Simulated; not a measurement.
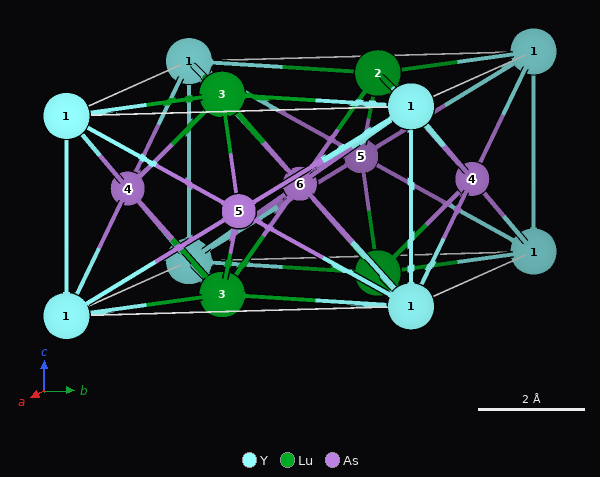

Fig. 1: The input geometry (ball-and-stick view of the cell of the calculation, seen slightly off an axis; atoms are numbered from 1 in the order of the input). An atom can appear more than once, as a periodic image.

**Geometry relaxation of YLu$_{2}$As$_{3}$ (part 1 of 2)**

The run: geometry relaxation of YLu$_{2}$As$_{3}$ (P6/mmm, 6 atoms in the cell). Method and program: DFT, r2SCAN+rVV10, plane waves, PAW, no spin polarisation.

The structure was built on a prototype by a generator; it need not be a known phase. The geometry comes from this level: PBEsol. Figures and captions count atoms from 1; the log counts them from 0 in places.

**Input**
```yaml
crystal:
  lattice:
    - [6.6205893734, 0.0, 0.0]
    - [-3.3102946867, 5.7335985854, 0.0]
    - [0.0, 0.0, 3.8462046208]
  atoms:
    - { symbol: "Y", position: [0.0, 0.0, 0.0] }
    - { symbol: Lu, position: [0.3333333333, 0.6666666667, 0.0] }
    - { symbol: Lu, position: [0.6666666667, 0.3333333333, 0.0] }
    - { symbol: As, position: [0.5, 0.0, 0.5] }
    - { symbol: As, position: [0.0, 0.5, 0.5] }
    - { symbol: As, position: [0.5, 0.5, 0.5] }
kpoints:
  mp_grid: { grid: [6, 6, 6] }
hamiltonian:
  xc: r2scan
  dispersion: rvv10
scf:
  occupations: { method: fermi_dirac, width: 0.03 }
relax:
  f_tol: 0.01
  cell: {}
  max_steps: 120
output:
  write_density: true
  write_potential: true
  elf: true
  volumetric_format: npy
```

Launch command:
```bash
dft run input.yaml --threads 2 --pin off --max-ram 2211MiB --backend cpu --events-out ev --progress --plain --runs-dir out
```

**Log**
```
Engine: dft, x86_64-unknown-linux-gnu
Pseudopotentials: kind: paw
Pseudopotential: Y, paw, valence charge 11, recommended cutoff 500 eV (meta_gga), Y.paw
Pseudopotential: Lu, paw, valence charge 25, recommended cutoff 500 eV (meta_gga), Lu.paw
Pseudopotential: As, paw, valence charge 15, recommended cutoff 500 eV (meta_gga), As.paw
Functional definition: r2SCAN+rVV10
  parameter k0 = 0.174
  parameter k1 = 0.065
  parameter a1 = 4.9479
  exchange = r2scan_x(k0 = k0, k1 = k1, a1 = a1)
  correlation = r2scan_c + rvv10(11.95, 0.0093)
Crystal: 6 atoms, lattice volume = 146.001 Å³
Basis set: ecut = 500 eV, 3663 PW (Γ), exchange–correlation on 216×216×128 points (64 copies of the dense FFT grid, shifted against one another)
Bands: 64, of which v1, the nominal top of the filled ones, is band 53 counted from 1 (52 counted from 0)
Symmetry: 24 space group operations
Space group: P6/mmm (ITA 191), of the structure as read, at distance tolerance 5.3e-5 Å
k-points: 28 of 216
Non-local potential: Y, projectors of the file, l = 0: 3, l = 1: 2, l = 2: 2, l = 3: 1
Non-local potential: Lu, projectors of the file, l = 0: 3, l = 1: 2, l = 2: 2, l = 3: 3
Non-local potential: As, projectors of the file, l = 0: 2, l = 1: 2, l = 2: 3, l = 3: 1
PAW form: soft (Blöchl's): semilocal exchange-correlation on the pseudo side does not see the compensation charge
rVV10 density: all electrons in the spheres
PAW frozen core: Y, regenerated for the run's functional (the file was generated under x = pbe(κ = 0.804, μ = 0.2195149727645171), c = pbe(β = 0.06672455060314922))
PAW frozen core: Lu, regenerated for the run's functional (the file was generated under x = pbe(κ = 0.804, μ = 0.2195149727645171), c = pbe(β = 0.06672455060314922))
PAW frozen core: As, regenerated for the run's functional (the file was generated under x = pbe(κ = 0.804, μ = 0.2195149727645171), c = pbe(β = 0.06672455060314922))
PAW one-centre angular grid: Y, 590 points (default); XC on 160 Gauss nodes
PAW one-centre angular grid: Lu, 974 points (default); XC on 160 Gauss nodes
PAW one-centre angular grid: As, 590 points (default); XC on 160 Gauss nodes
Initial density: superposition of atomic densities (neutral atoms: chi_scale 0, normalization atom), corrected by the library's trained network
Initial wavefunctions: pseudopotential atomic-orbital guess
Functional: x = r2scan, c = r2scan + rvv10(b = 11.95, C = 0.0093); τ floored in thin density (d = 2e-4 eV/Å³)
SCF iter   1: F=—  HF=-47934.689663 eV  |F-HF|=—  |Δ(HF+E_count)|=         —  Δρ=8.88e-3  dr2=3.27e-1  dr2_τ=7.11e-2  ethr=1.77e-3  ⟨swp⟩=5.1  Hψ=6965  notcnv=0  defer=1
preconditioner: auto → Kerker (q_TF=auto, 2.587 Å⁻¹)  [metal: Δε(μ)=0.022 eV  Ē_g=7.587 eV  σ=0.030 eV  W_gap=0.18  n_scr=44 (ndim 8)  ℏωp=22.2 eV  f_vac=0.000  D(μ)=4.96/eV (n_scr^D=32)]
SCF iter   2: F=—  HF=-47934.758249 eV  |F-HF|=—  |Δ(HF+E_count)|=   6.86e-2  Δρ=6.57e-3  dr2=8.40e-2  dr2_τ=7.59e-3  ethr=3.09e-4  ⟨swp⟩=3.8  Hψ=4136  notcnv=0  defer=105
SCF iter   3: F=—  HF=-47934.728823 eV  |F-HF|=—  |Δ(HF+E_count)|=   2.94e-2  Δρ=3.62e-3  dr2=4.40e-2  dr2_τ=7.25e-4  ethr=7.93e-5  ⟨swp⟩=3.0  Hψ=3883  notcnv=0  defer=107
SCF iter   4: F=—  HF=-47934.726948 eV  |F-HF|=—  |Δ(HF+E_count)|=   1.87e-3  Δρ=1.66e-3  dr2=5.92e-3  dr2_τ=1.05e-4  ethr=4.15e-5  ⟨swp⟩=2.9  Hψ=2077  notcnv=0  defer=107
SCF iter   5: F=—  HF=-47934.727868 eV  |F-HF|=—  |Δ(HF+E_count)|=   9.19e-4  Δρ=8.57e-4  dr2=1.56e-3  dr2_τ=2.72e-5  ethr=5.59e-6  ⟨swp⟩=2.0  Hψ=2916  notcnv=0  defer=107
SCF iter   6: F=—  HF=-47934.728414 eV  |F-HF|=—  |Δ(HF+E_count)|=   5.47e-4  Δρ=3.00e-4  dr2=3.37e-4  dr2_τ=1.04e-5  ethr=1.47e-6  ⟨swp⟩=2.0  Hψ=3194  notcnv=0  defer=107
SCF iter   7: F=—  HF=-47934.728410 eV  |F-HF|=—  |Δ(HF+E_count)|=   4.32e-6  Δρ=9.75e-5  dr2=2.82e-5  dr2_τ=4.19e-7  ethr=3.18e-7  ⟨swp⟩=2.0  Hψ=2649  notcnv=0  defer=107
SCF iter   8: F=—  HF=-47934.728344 eV  |F-HF|=—  |Δ(HF+E_count)|=   6.58e-5  Δρ=2.96e-5  dr2=2.05e-6  dr2_τ=7.31e-8  ethr=2.66e-8  ⟨swp⟩=2.0  Hψ=3184  notcnv=0  defer=107
SCF iter   9: F=—  HF=-47934.728346 eV  |F-HF|=—  |Δ(HF+E_count)|=   1.46e-6  Δρ=1.60e-5  dr2=9.68e-7  dr2_τ=1.30e-8  ethr=1.93e-9  ⟨swp⟩=2.0  Hψ=3180  notcnv=0  defer=107
SCF iter  10: F=-47934.728346 eV  HF=-47934.728346 eV  |F-HF|=5.59e-8  |Δ(HF+E_count)|=   2.24e-7  Δρ=5.60e-6  dr2=5.14e-8  dr2_τ=2.41e-9  ethr=9.43e-11  ⟨swp⟩=8.5  Hψ=15124  notcnv=0
SCF 1 converged in 10 iterations: F = -47934.728346 eV  dr2 = 5.14e-8
  greatest PAW one-centre occupation: 0.999 electrons in one spin orbital (limit 2), on the As atom at site 5 (counted from 0), in its partial waves of l = 2
relax step   1: F+E_penalty+E_count = -47934.72834593 eV  Δ(F+E_penalty+E_count) = +0.000e0 eV  max|allowed force component| = 2.819e-18 eV/Å  Δτ_max = 0.0000 Å  P = +1.530 GPa  Ω = 146.001 Å³  (10 SCF iters, dr2 threshold 1.00e-7 eV, accepted)
Crystal: 6 atoms, lattice volume = 151.851 Å³
Basis set: ecut = 500 eV, 3901 PW (Γ), exchange–correlation on 216×216×128 points (64 copies of the dense FFT grid, shifted against one another)
rVV10 density: all electrons in the spheres
Initial density: handed on by an earlier stage of this run
Initial wavefunctions: those handed on with the density
iter 1 solved again at ethr=9.18e-5 eV; its pass at ethr=3.10e-3 eV (dr2=9.73e-2 eV) is discarded
SCF iter   1: F=—  HF=-47934.665805 eV  |F-HF|=—  |Δ(HF+E_count)|=         —  Δρ=5.51e-3  dr2=9.93e-2  dr2_τ=1.18e-1  ethr=9.18e-5  ⟨swp⟩=2.8  Hψ=11182  notcnv=0
preconditioner: auto → Kerker (q_TF=auto, 2.570 Å⁻¹)  [metal: Δε(μ)=0.050 eV  Ē_g=7.097 eV  σ=0.030 eV  W_gap=0.39  n_scr=44 (ndim 8)  ℏωp=21.7 eV  f_vac=0.000  D(μ)=4.64/eV (n_scr^D=32)]
SCF iter   2: F=—  HF=-47934.789984 eV  |F-HF|=—  |Δ(HF+E_count)|=   1.24e-1  Δρ=2.80e-3  dr2=2.47e-2  dr2_τ=4.89e-4  ethr=9.18e-5  ⟨swp⟩=4.1  Hψ=3947  notcnv=0
SCF iter   3: F=—  HF=-47934.786317 eV  |F-HF|=—  |Δ(HF+E_count)|=   3.67e-3  Δρ=1.33e-3  dr2=7.16e-3  dr2_τ=2.41e-4  ethr=2.33e-5  ⟨swp⟩=3.1  Hψ=3165  notcnv=0
SCF iter   4: F=—  HF=-47934.785139 eV  |F-HF|=—  |Δ(HF+E_count)|=   1.18e-3  Δρ=7.96e-4  dr2=1.83e-3  dr2_τ=9.11e-5  ethr=6.75e-6  ⟨swp⟩=2.7  Hψ=3026  notcnv=0
SCF iter   5: F=—  HF=-47934.784939 eV  |F-HF|=—  |Δ(HF+E_count)|=   2.00e-4  Δρ=4.95e-4  dr2=6.85e-4  dr2_τ=1.27e-5  ethr=1.73e-6  ⟨swp⟩=2.2  Hψ=2749  notcnv=0  defer=1
SCF iter   6: F=—  HF=-47934.785005 eV  |F-HF|=—  |Δ(HF+E_count)|=   6.57e-5  Δρ=2.69e-4  dr2=1.79e-4  dr2_τ=6.37e-6  ethr=6.46e-7  ⟨swp⟩=2.0  Hψ=3211  notcnv=0  defer=1
SCF iter   7: F=—  HF=-47934.784969 eV  |F-HF|=—  |Δ(HF+E_count)|=   3.62e-5  Δρ=9.51e-5  dr2=1.51e-5  dr2_τ=7.30e-7  ethr=1.69e-7  ⟨swp⟩=2.0  Hψ=3257  notcnv=0  defer=1
SCF iter   8: F=—  HF=-47934.784979 eV  |F-HF|=—  |Δ(HF+E_count)|=   9.84e-6  Δρ=7.20e-5  dr2=1.83e-5  dr2_τ=5.94e-7  ethr=1.42e-8  ⟨swp⟩=2.0  Hψ=3200  notcnv=0  defer=1
SCF iter   9: F=—  HF=-47934.784981 eV  |F-HF|=—  |Δ(HF+E_count)|=   1.99e-6  Δρ=3.37e-5  dr2=2.72e-6  dr2_τ=8.07e-8  ethr=1.42e-8  ⟨swp⟩=2.0  Hψ=3102  notcnv=0  defer=1
SCF iter  10: F=-47934.784980 eV  HF=-47934.784980 eV  |F-HF|=1.17e-7  |Δ(HF+E_count)|=   2.68e-7  Δρ=9.54e-6  dr2=1.55e-7  dr2_τ=8.05e-9  ethr=5.66e-10  ⟨swp⟩=9.7  Hψ=18445  notcnv=0
SCF 2 converged in 10 iterations: F = -47934.784980 eV  dr2 = 1.55e-7
  greatest PAW one-centre occupation: 0.999 electrons in one spin orbital (limit 2), on the As atom at site 3 (counted from 0), in its partial waves of l = 2
relax step   2: F+E_penalty+E_count = -47934.78498020 eV  Δ(F+E_penalty+E_count) = -5.663e-2 eV  max|allowed force component| = 3.701e-17 eV/Å  Δτ_max = 0.0000 Å  P = -0.056 GPa  Ω = 151.851 Å³  energy of the carried Pulay correction = -9.892e-4 eV  (10 SCF iters, dr2 threshold 6.00e-7 eV, accepted)
Crystal: 6 atoms, lattice volume = 151.612 Å³
rVV10 density: all electrons in the spheres
iter 1 solved again at ethr=1.05e-6 eV; its pass at ethr=3.10e-3 eV (dr2=1.11e-3 eV) is discarded
SCF iter   1: F=—  HF=-47934.783954 eV  |F-HF|=—  |Δ(HF+E_count)|=         —  Δρ=5.94e-4  dr2=1.07e-3  dr2_τ=1.48e-3  ethr=1.05e-6  ⟨swp⟩=3.4  Hψ=9712  notcnv=0  defer=1
preconditioner: auto → Kerker (q_TF=auto, 2.570 Å⁻¹)  [metal: Δε(μ)=0.015 eV  Ē_g=7.131 eV  σ=0.030 eV  W_gap=0.13  n_scr=44 (ndim 8)  ℏωp=21.7 eV  f_vac=0.000  D(μ)=5.32/eV (n_scr^D=44)]
SCF iter   2: F=—  HF=-47934.785468 eV  |F-HF|=—  |Δ(HF+E_count)|=   1.51e-3  Δρ=3.32e-4  dr2=3.59e-4  dr2_τ=4.81e-6  ethr=1.01e-6  ⟨swp⟩=2.2  Hψ=3306  notcnv=0
SCF iter   3: F=—  HF=-47934.785434 eV  |F-HF|=—  |Δ(HF+E_count)|=   3.41e-5  Δρ=2.16e-4  dr2=1.55e-4  dr2_τ=6.43e-6  ethr=3.38e-7  ⟨swp⟩=2.2  Hψ=2869  notcnv=0
SCF iter   4: F=—  HF=-47934.785417 eV  |F-HF|=—  |Δ(HF+E_count)|=   1.68e-5  Δρ=1.32e-4  dr2=5.57e-5  dr2_τ=8.28e-7  ethr=1.46e-7  ⟨swp⟩=2.0  Hψ=2205  notcnv=0
SCF iter   5: F=—  HF=-47934.785343 eV  |F-HF|=—  |Δ(HF+E_count)|=   7.35e-5  Δρ=8.99e-5  dr2=2.34e-5  dr2_τ=2.41e-7  ethr=5.26e-8  ⟨swp⟩=2.0  Hψ=2188  notcnv=0
SCF iter   6: F=—  HF=-47934.785342 eV  |F-HF|=—  |Δ(HF+E_count)|=   1.43e-6  Δρ=2.52e-5  dr2=1.56e-6  dr2_τ=2.38e-8  ethr=2.21e-8  ⟨swp⟩=2.0  Hψ=3067  notcnv=0
SCF iter   7: F=—  HF=-47934.785342 eV  |F-HF|=—  |Δ(HF+E_count)|=   3.54e-7  Δρ=2.00e-5  dr2=1.22e-6  dr2_τ=3.60e-8  ethr=1.47e-9  ⟨swp⟩=2.0  Hψ=3262  notcnv=0
SCF iter   8: F=-47934.785342 eV  HF=-47934.785342 eV  |F-HF|=3.61e-8  |Δ(HF+E_count)|=   2.41e-8  Δρ=5.62e-6  dr2=7.63e-8  dr2_τ=3.34e-9  ethr=1.44e-10  ⟨swp⟩=9.0  Hψ=16187  notcnv=0
SCF 3 converged in 8 iterations: F = -47934.785342 eV  dr2 = 7.63e-8
relax step   3: F+E_penalty+E_count = -47934.78534226 eV  Δ(F+E_penalty+E_count) = -3.621e-4 eV  max|allowed force component| = 2.313e-17 eV/Å  Δτ_max = 0.0000 Å  P = -0.152 GPa  Ω = 151.612 Å³  energy of the carried Pulay correction = -9.569e-4 eV  (8 SCF iters, dr2 threshold 1.53e-7 eV, accepted)
Crystal: 6 atoms, lattice volume = 151.433 Å³
rVV10 density: all electrons in the spheres
iter 1 solved again at ethr=2.32e-7 eV; its pass at ethr=3.10e-3 eV (dr2=2.46e-4 eV) is discarded
SCF iter   1: F=—  HF=-47934.785536 eV  |F-HF|=—  |Δ(HF+E_count)|=         —  Δρ=2.25e-4  dr2=2.23e-4  dr2_τ=2.44e-4  ethr=2.32e-7  ⟨swp⟩=4.0  Hψ=9052  notcnv=0
preconditioner: auto → Kerker (q_TF=auto, 2.571 Å⁻¹)  [metal: Δε(μ)=0.015 eV  Ē_g=7.136 eV  σ=0.030 eV  W_gap=0.12  n_scr=44 (ndim 8)  ℏωp=21.8 eV  f_vac=0.000  D(μ)=5.37/eV (n_scr^D=44)]
SCF iter   2: F=—  HF=-47934.785778 eV  |F-HF|=—  |Δ(HF+E_count)|=   2.42e-4  Δρ=1.35e-4  dr2=8.29e-5  dr2_τ=9.89e-7  ethr=2.11e-7  ⟨swp⟩=2.0  Hψ=3267  notcnv=0
SCF iter   3: F=—  HF=-47934.785771 eV  |F-HF|=—  |Δ(HF+E_count)|=   7.58e-6  Δρ=9.26e-5  dr2=2.42e-5  dr2_τ=7.38e-7  ethr=7.82e-8  ⟨swp⟩=2.0  Hψ=2702  notcnv=0
SCF iter   4: F=—  HF=-47934.785770 eV  |F-HF|=—  |Δ(HF+E_count)|=   9.60e-7  Δρ=5.03e-5  dr2=6.57e-6  dr2_τ=9.20e-8  ethr=2.29e-8  ⟨swp⟩=2.0  Hψ=2532  notcnv=0
SCF iter   5: F=—  HF=-47934.785772 eV  |F-HF|=—  |Δ(HF+E_count)|=   1.95e-6  Δρ=4.05e-5  dr2=2.33e-6  dr2_τ=1.54e-7  ethr=6.20e-9  ⟨swp⟩=2.1  Hψ=3279  notcnv=0
SCF iter   6: F=—  HF=-47934.785770 eV  |F-HF|=—  |Δ(HF+E_count)|=   1.46e-6  Δρ=1.45e-5  dr2=4.48e-7  dr2_τ=1.67e-8  ethr=2.20e-9  ⟨swp⟩=3.0  Hψ=3655  notcnv=0
SCF iter   7: F=-47934.785770 eV  HF=-47934.785770 eV  |F-HF|=3.91e-8  |Δ(HF+E_count)|=   1.70e-7  Δρ=4.07e-6  dr2=2.93e-8  dr2_τ=2.90e-9  ethr=3.72e-10  ⟨swp⟩=10.8  Hψ=17638  notcnv=0
SCF 4 converged in 7 iterations: F = -47934.785770 eV  dr2 = 2.93e-8
relax step   4: F+E_penalty+E_count = -47934.78577039 eV  Δ(F+E_penalty+E_count) = -4.281e-4 eV  max|allowed force component| = 9.252e-18 eV/Å  Δτ_max = 0.0000 Å  P = +0.001 GPa  Ω = 151.433 Å³  energy of the carried Pulay correction = -9.219e-4 eV  (7 SCF iters, dr2 threshold 3.95e-7 eV, accepted)
Basis set: ecut = 500 eV, 3901 PW (Γ), exchange–correlation on 240×240×128 points (64 copies of the dense FFT grid, shifted against one another)
rVV10 density: all electrons in the spheres
Initial wavefunctions: pseudopotential atomic-orbital guess (no wavefunctions were taken with the density)
iter 1 solved again at ethr=9.65e-8 eV; its pass at ethr=3.10e-3 eV (dr2=1.02e-4 eV) is discarded
SCF iter   1: F=—  HF=-47934.786875 eV  |F-HF|=—  |Δ(HF+E_count)|=         —  Δρ=7.55e-5  dr2=8.56e-7  dr2_τ=5.96e-6  ethr=9.65e-8  ⟨swp⟩=3.9  Hψ=13267  notcnv=0
preconditioner: auto → Kerker (q_TF=auto, 2.571 Å⁻¹)  [metal: Δε(μ)=0.015 eV  Ē_g=7.133 eV  σ=0.030 eV  W_gap=0.12  n_scr=44 (ndim 8)  ℏωp=21.8 eV  f_vac=0.000  D(μ)=5.34/eV (n_scr^D=44)]
SCF iter   2: F=—  HF=-47934.786814 eV  |F-HF|=—  |Δ(HF+E_count)|=   6.07e-5  Δρ=3.94e-5  dr2=2.90e-7  dr2_τ=4.04e-7  ethr=8.07e-10  ⟨swp⟩=3.1  Hψ=4002  notcnv=0
SCF iter   3: F=—  HF=-47934.786816 eV  |F-HF|=—  |Δ(HF+E_count)|=   1.83e-6  Δρ=2.01e-5  dr2=9.91e-8  dr2_τ=9.65e-8  ethr=2.73e-10  ⟨swp⟩=3.2  Hψ=4129  notcnv=0
SCF iter   4: F=—  HF=-47934.786817 eV  |F-HF|=—  |Δ(HF+E_count)|=   5.20e-7  Δρ=3.82e-6  dr2=9.66e-9  dr2_τ=1.49e-9  ethr=9.35e-11  ⟨swp⟩=2.0  Hψ=3222  notcnv=0
SCF iter   5: F=—  HF=-47934.786817 eV  |F-HF|=—  |Δ(HF+E_count)|=   7.61e-9  Δρ=1.15e-6  dr2=2.60e-9  dr2_τ=1.40e-10  ethr=9.11e-12  ⟨swp⟩=2.3  Hψ=3288  notcnv=0
SCF iter   6: F=—  HF=-47934.786817 eV  |F-HF|=—  |Δ(HF+E_count)|=  7.64e-10  Δρ=4.85e-7  dr2=6.84e-10  dr2_τ=2.07e-11  ethr=2.45e-12  ⟨swp⟩=2.4  Hψ=3348  notcnv=0
SCF iter   7: F=—  HF=-47934.786817 eV  |F-HF|=—  |Δ(HF+E_count)|=  2.91e-10  Δρ=2.58e-7  dr2=2.63e-10  dr2_τ=3.99e-12  ethr=1.00e-12  ⟨swp⟩=2.0  Hψ=3156  notcnv=0
SCF iter   8: F=-47934.786817 eV  HF=-47934.786817 eV  |F-HF|=1.46e-11  |Δ(HF+E_count)|=  5.09e-11  Δρ=1.12e-7  dr2=2.92e-11  dr2_τ=2.15e-12  ethr=1.00e-12  ⟨swp⟩=6.3  Hψ=12160  notcnv=0
SCF 5 converged in 8 iterations: F = -47934.786817 eV  dr2 = 2.92e-11
relax step   5: F+E_penalty+E_count = -47934.78681666 eV  Δ(F+E_penalty+E_count) = -1.046e-3 eV  max|allowed force component| = 9.059e-18 eV/Å  Δτ_max = 0.0000 Å  P = +0.005 GPa  Ω = 151.433 Å³  stress off target by 9.38e-3 GPa  SCF on the basis re-selected at this cell (its energy is not comparable with the rows above)  (8 SCF iters)
```

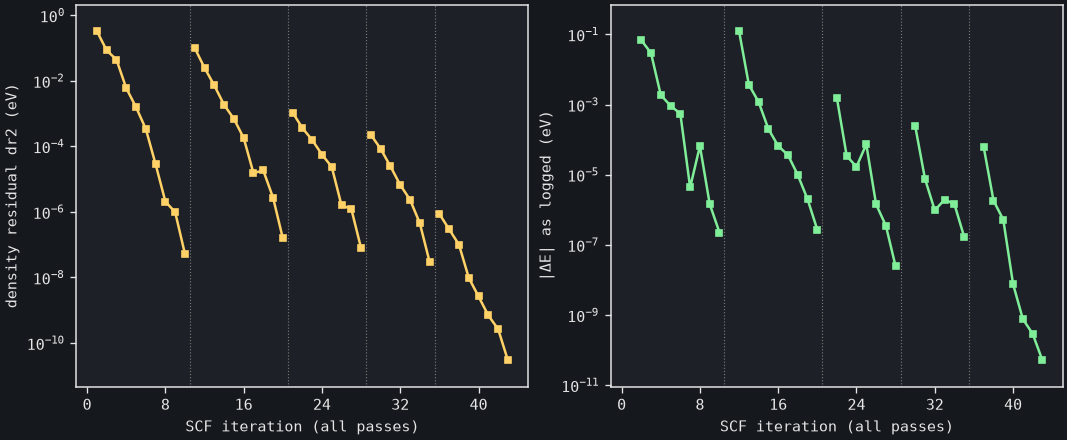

Fig. 2: Convergence of the self-consistent field: density residual dr2 and size of the energy change against the SCF iteration. The dotted lines part the SCF passes of the relaxation: geometry steps, rejected trials and re-solves on a re-selected basis. The 5 passes take 7 to 10 iterations each, 43 in all.

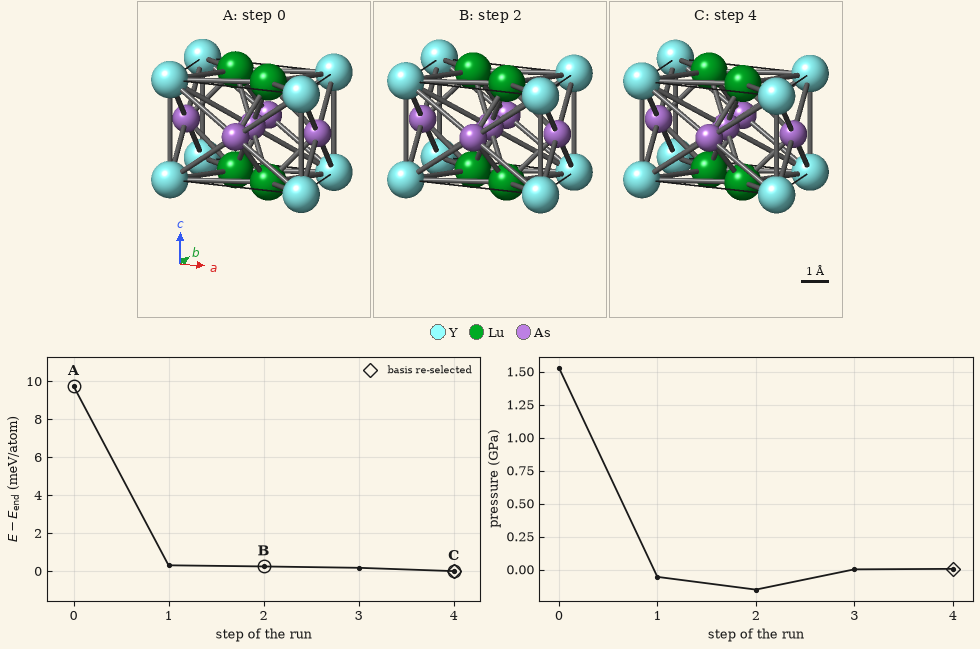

Fig. 3: Frames of the relaxation (ball-and-stick view of the cell of the calculation, seen slightly off an axis) above the curves, on which the letters mark them (the first geometry is step 0 here and step 1 in the log).

The r2SCAN+rVV10 relaxation behind this (6 atoms in its input) took 5.2 min of wall time on 2 threads of AMD EPYC (Zen 3), with a peak memory of 1.2 GiB. The host was shared, and the program was a development build.
